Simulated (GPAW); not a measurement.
## Core level calculation of SiNH$_{4}$O (charge −1) (part 2 of 2)

Continued. System: SiNH$_{4}$O, charge −1, SMILES N[SiH-]O. Method: DELTA-SCF (revPBE)/real-space grid, RKS, scalar-relativistic datasets (GPAW 26.7.0). The geometry comes from this level: GFN2-xTB.

Geometry of the input (Å):
```
N  -0.9403  0.0803  -0.4899
Si 0.4082  0.6250  0.6287
O  1.7255  -0.1816  -0.0749
H  -0.8815  0.5658  -1.3812
H  -1.8373  0.3397  -0.0906
H  0.0073  -0.3531  1.7681
H  1.5180  -1.0762  -0.3601
```

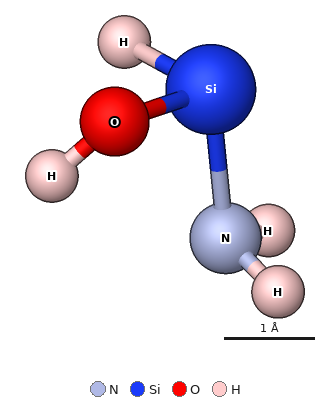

Figure 1. The structure as given in the input (ball-and-stick view, seen at a tilt).

## What the program printed, continued
```
Fermi level: 2.025
Eigenvalues  # (at kpt = [0.000, 0.000, 0.000])
| band index |      eig [eV] | occ [0-2] |
|------------|---------------|-----------|
|          0 |       -19.354 |     2.000 |
|        ... |               |           |
|          2 |        -7.683 |     2.000 |
|          3 |        -6.624 |     2.000 |
|          4 |        -5.791 |     2.000 |
|          5 |        -3.343 |     2.000 |
|          6 |        -2.822 |     2.000 |
|          7 |        -1.908 |     2.000 |
|          8 |        -1.480 |     2.000 |
|          9 |         1.362 |     2.000 |
|         10 |         2.494 |     0.000 |
|         11 |         2.788 |     0.000 |
|         12 |         2.935 |     0.000 |
|         13 |         3.195 |     0.000 |
|         14 |         3.421 |     0.000 |
|         15 |         3.473 |     0.000 |

Gap: 1.132 eV
Transition (v -> c):
  (s=0, k=0, n=9, [0.00, 0.00, 0.00]) -> (s=0, k=0, n=10, [0.00, 0.00, 0.00])
No difference between direct/indirect transitions
vacuum-level: 0.000  # V
  __  _  _
 | _ |_)|_||  |
 |__||  | ||/\| - 26.7.0

units:  Angstrom and eV
cores:  1
OpenMP: False

Versions:
  Python: 3.12.14
  ASE:    3.29.0
  Numpy:  2.5.5
  Scipy:  1.18.1
  Libxc:  7.0.0

Input parameters:
  mode=FD(),
  charge=-1,
  h=0.16,
  maxiter=80,
  occupations=Occupations(name='fermi-dirac', width=0.02),
  setups={2: 'ch1s'},
  spinpol=True,
  symmetry=Symmetry(point_group=False, time_reversal=False),
  xc=XC(name='revPBE')

Diagonalizing LCAO Hamiltonian
Converting LCAO to fd mode
         .-----------------------------------.
        /|                                   |
       / |                                   |
      /  |                                   |
     /   |                                   |
    /    |                                   |
   /     |                                   |
  /      |                                   |
 *       |                                   |
 |       |                                   |
 |       |                                   |
 |       |             H                     |
 |       |               Si                  |
 |       |         H       O                 |
 |       |           N    H                  |
 |       |                                   |
 |       |                                   |
 |       |                                   |
 |       .-----------------------------------.
 |      /                                   /
 |     /                                   /
 |    /                                   /
 |   /                                   /
 |  /                                   /
 | /                                   /
 |/                                   /
 *-----------------------------------*

Atoms  # Å, Bohr magnetons
|   | symbol |        x |        y |        z |    initial magnetic moments |
|---|--------|----------|----------|----------|-----------------------------|
| 0 |      N | 6.475650 | 6.705930 | 6.676615 | ( 0.0000,  0.0000,  0.0000) |
| 1 |     Si | 7.824050 | 7.250600 | 7.795225 | ( 0.0000,  0.0000,  0.0000) |
| 2 |      O | 9.141390 | 6.444030 | 7.091685 | ( 0.0000,  0.0000,  0.0000) |
| 3 |      H | 6.534430 | 7.191390 | 5.785355 | ( 0.0000,  0.0000,  0.0000) |
| 4 |      H | 5.578610 | 6.965330 | 7.075975 | ( 0.0000,  0.0000,  0.0000) |
| 5 |      H | 7.423240 | 6.272510 | 8.934645 | ( 0.0000,  0.0000,  0.0000) |
| 6 |      H | 8.933940 | 5.549400 | 6.806455 | ( 0.0000,  0.0000,  0.0000) |

Unit cell  # Å
| periodic |         x |         y |         z |   lengths |    angles |
|----------|-----------|-----------|-----------|-----------|-----------|
|       no | 14.720000 |  0.000000 |  0.000000 | 14.720000 | 90.000000 |
|       no |  0.000000 | 12.800000 |  0.000000 | 12.800000 | 90.000000 |
|       no |  0.000000 |  0.000000 | 14.720000 | 14.720000 | 90.000000 |

Number of symmetries: 1
Symmetry operations  # r_c * U_cc + t_c -> r_c
|   | kind |            matrix            |
|---|------|------------------------------|
| 0 |  E   |  1, 0, 0,  0, 1, 0,  0, 0, 1 |

BZ-sampling:
  Number of BZ points: 1
  Number of IBZ points: 1

  Monkhorst-Pack size: [1, 1, 1]
  Monkhorst-Pack shift: [0, 0, 0]

K-points  # in reciprocal-cell coordinates
|   |                                coordinates |     weight |
|---|--------------------------------------------|------------|
| 0 | (  0.00000000,   0.00000000,   0.00000000) | 1.00000000 |

Uniform wave function grid shape: (np.int64(91), np.int64(79), np.int64(91))
Spin-components: 2 (collinear spins)
Bands:           16
Projectors:      27
Spin-degeneracy: 1
Datatype:        float64

  Storage: CPU
  Wave functions: 167_474_944 bytes (167_474_944 per core)

Parallelization:
  kpt:    1
  domain: 1
  band:   1

Density:
  Valence electrons: 20.0
  Components: 2
  Grid points: [92 80 92]
  Charge: 0.0  # |e|

Potential:
  Grid points: [92 80 92]

species:
  N:
    name:    Nitrogen
    Z:       7.0
    valence: 5
    core:    2
    charge:  0.0  # [|e|]
    file:    N.revPBE.gz
    compensation charges:
      type: gauss
      rc: 0.18  # [Å]
      lmax: 2
    cutoffs:
      filter: 1.11  # [Å]
      core: 0.96  # [Å]
    projectors
    | kind |    occ | energy [eV] | rcut [Å] |
    |------|--------|-------------|----------|
    |   2s |  2.000 |     -18.619 |    0.603 |
    |   2p |  3.000 |      -7.035 |    0.529 |
    |    s |        |       8.592 |    0.603 |
    |    p |        |      20.177 |    0.529 |
    |    d |        |       0.000 |    0.577 |

    Using partial waves for N as LCAO basis

  Si:
    name:    Silicon
    Z:       14.0
    valence: 4
    core:    10
    charge:  0.0  # [|e|]
    file:    Si.revPBE.gz
    compensation charges:
      type: gauss
      rc: 0.33  # [Å]
      lmax: 2
    cutoffs:
      filter: 1.86  # [Å]
      core: 2.06  # [Å]
    projectors
    | kind |    occ | energy [eV] | rcut [Å] |
    |------|--------|-------------|----------|
    |   3s |  2.000 |     -10.782 |    1.058 |
    |   3p |  2.000 |      -4.060 |    1.058 |
    |    s |        |      16.430 |    1.058 |
    |    p |        |      23.151 |    1.058 |
    |    d |        |       0.000 |    1.058 |

    Using partial waves for Si as LCAO basis

  O:  # (1.0 core hole)
    name:    Oxygen
    Z:       8.0
    valence: 6
    core:    1.0
    charge:  1.0  # [|e|]
    file:    O.ch1s.revPBE
    compensation charges:
      type: gauss
      rc: 0.21  # [Å]
      lmax: 2
    cutoffs:
      filter: 1.17  # [Å]
      core: 0.77  # [Å]
    projectors
    | kind |    occ | energy [eV] | rcut [Å] |
    |------|--------|-------------|----------|
    |   2s |  2.000 |     -43.829 |    0.688 |
    |   2p |  4.000 |     -28.854 |    0.598 |
    |    s |        |     -16.617 |    0.688 |
    |    p |        |      -1.643 |    0.598 |
    |    d |        |       0.000 |    0.619 |

    Using partial waves for O as LCAO basis

  H:
    name:    Hydrogen
    Z:       1.0
    valence: 1
    core:    0
    charge:  0.0  # [|e|]
    file:    H.revPBE.gz
    compensation charges:
      type: gauss
      rc: 0.15  # [Å]
      lmax: 2
    cutoffs:
      filter: 0.85  # [Å]
      core: 0.53  # [Å]
    projectors
    | kind |    occ | energy [eV] | rcut [Å] |
    |------|--------|-------------|----------|
    |   1s |  1.000 |      -6.547 |    0.476 |
    |    s |        |      20.664 |    0.476 |
    |    p |        |       0.000 |    0.476 |

    Using partial waves for H as LCAO basis

Reference energy: -10909.963016  # eV

eigensolver:
  PPCG
  Converge bands: occupied
  niter=2

density mixing:
  MSR1-Mixer
  Pratt-step length: 0.05
  Maximum mixing coefficient: 0.75
  Old densities: 10
  SVD Regularization: 0.005
  Good broyden scale: 1.0
  Trust region scale: 1.0
  Backstep threshold: 4.0
  History deletion threshold: 6.0
  Fourier metric: weight=20.0, sigma=0.015

occupation numbers:
  Fermi-Dirac:
    width: 0.0200  # eV

FastPoissonSolver using
    Stencil: 6*3+1=19 point O(h^6) finite-difference Laplacian
    FFT axes: []
    FST axes: [np.int64(1), np.int64(0), np.int64(2)]

xc functional:
  name: revPBE with 2 nearest neighbor stencil
interpolation: tri-quintic # 5. degree polynomial

Initialization done in: 25.391 s

convergence criteria:
- Maximum [total energy] change in last 3 cyles: 0.0005 eV / valence electron
- Maximum integral of absolute [dens]ity change: 0.0001 electrons / valence electron
- Maximum integral of absolute [eigenst]ate change: 4e-08 eV^2 / valence electron
maximum number of iterations: 80

SCF iterations
|iter     |     time |      energy | eigst |  dens |  magmom |
|---------|----------|-------------|-------|-------|---------|
|iter:   1| 00:08:37 |  -61.472037 | +1.17 |       |  +0.0000|
|iter:   2| 00:09:06 |  -60.889912 | -0.06 | -0.70 |  -0.0000|
|iter:   3| 00:09:33 |  -58.521294 | +0.50 | -0.73 |  +0.0000|
|iter:   4| 00:10:01 |  -58.513800 | -0.24 | -1.15 |  +0.0000|
|iter:   5| 00:10:30 |  -58.519243c| -1.10 | -1.53 |  +0.0000|
|iter:   6| 00:10:59 |  -58.520931c| -1.79 | -2.12 |  -0.0000|
|iter:   7| 00:11:27 |  -58.521242c| -2.51 | -2.49 |  -0.0000|
|iter:   8| 00:11:54 |  -58.521346c| -3.12 | -2.88 |  -0.0000|
|iter:   9| 00:12:22 |  -58.521377c| -3.62 | -3.29 |  -0.0000|
|iter:  10| 00:12:49 |  -58.521383c| -4.23 | -3.70 |  -0.0000|
|iter:  11| 00:13:17 |  -58.521386c| -4.70 | -4.08c|  -0.0000|
|iter:  12| 00:13:43 |  -58.521386c| -5.24 | -4.43c|  -0.0000|
|iter:  13| 00:14:13 |  -58.521386c| -5.76 | -4.78c|  -0.0000|
|iter:  14| 00:14:42 |  -58.521387c| -6.17 | -4.99c|  -0.0000|
|iter:  15| 00:15:13 |  -58.521387c| -6.71 | -5.33c|  -0.0000|
|iter:  16| 00:15:41 |  -58.521387c| -7.22 | -5.62c|  -0.0000|
|iter:  17| 00:16:06 |  -58.521387c| -7.55c| -5.67c|  -0.0000|

Converged in 17 steps
SCF loop duration: 467.211 s (27.483 s/step)
Energy contributions relative to reference atoms: (reference = -10909.963016)

Energy contributions:
  Kinetic:          58.913991
  Coulomb:         -66.953231
  Zero:              0.830580
  External:          0.000000
  Xc:              -51.312727
  Entropy:          -0.000000
  Spinorbit:         0.000000
  ----------------------------
  Free energy:     -58.521387
  Extrapolated:    -58.521387

dipole moment: (0.209300, -0.509442, -0.415214)  # |e|*Ang

Total magnetic moment: (0.000000, 0.000000, -0.000000)

Local magnetic moments
|        x |        y |         z |
|----------|----------|-----------|
| 0.000000 | 0.000000 |  0.002841 |  # N    0
| 0.000000 | 0.000000 |  0.011613 |  # Si   1
| 0.000000 | 0.000000 | -0.114589 |  # O    2
| 0.000000 | 0.000000 | -0.000076 |  # H    3
| 0.000000 | 0.000000 |  0.000296 |  # H    4
| 0.000000 | 0.000000 |  0.000870 |  # H    5
| 0.000000 | 0.000000 |  0.015089 |  # H    6

Fermi level: -3.375
Eigenvalues  # (at kpt = [0.000, 0.000, 0.000])
| band index |      eig [eV] | occ [0-1] |      eig [eV] | occ [0-1] |
|------------|---------------|-----------|---------------|-----------|
|          0 |       -30.678 |     1.000 |       -32.021 |     1.000 |
|        ... |               |           |               |           |
|          2 |       -17.960 |     1.000 |       -18.778 |     1.000 |
|          3 |       -14.928 |     1.000 |       -15.815 |     1.000 |
|          4 |       -13.882 |     1.000 |       -14.812 |     1.000 |
|          5 |       -11.532 |     1.000 |       -11.544 |     1.000 |
|          6 |       -10.807 |     1.000 |       -10.919 |     1.000 |
|          7 |        -7.919 |     1.000 |        -7.938 |     1.000 |
|          8 |        -6.798 |     1.000 |        -6.793 |     1.000 |
|          9 |        -3.893 |     1.000 |        -3.922 |     1.000 |
|         10 |        -2.124 |     0.000 |        -2.299 |     0.000 |
|         11 |        -0.694 |     0.000 |        -0.713 |     0.000 |
|         12 |        -0.046 |     0.000 |        -0.097 |     0.000 |
|         13 |         0.107 |     0.000 |         0.100 |     0.000 |
|         14 |         0.356 |     0.000 |         0.316 |     0.000 |
|         15 |         0.614 |     0.000 |         0.588 |     0.000 |

Gap: 1.594 eV
Transition (v -> c):
  (s=0, k=0, n=9, [0.00, 0.00, 0.00]) -> (s=1, k=0, n=10, [0.00, 0.00, 0.00])
No difference between direct/indirect transitions
vacuum-level: 0.000  # V
O 1s binding energy = 531.74 eV
```

## Key numbers

```json
{"quantity": "outcome", "value": "converged"}
{"quantity": "wall time", "value": "16 min"}
{"quantity": "peak memory", "value": "3 GiB"}
```

Settings chosen away from the usual ones: nosym set to true.

Hardware used: one thread of Intel Xeon at 2.5 GHz (Skylake/Cascade Lake). The host was shared with other jobs.
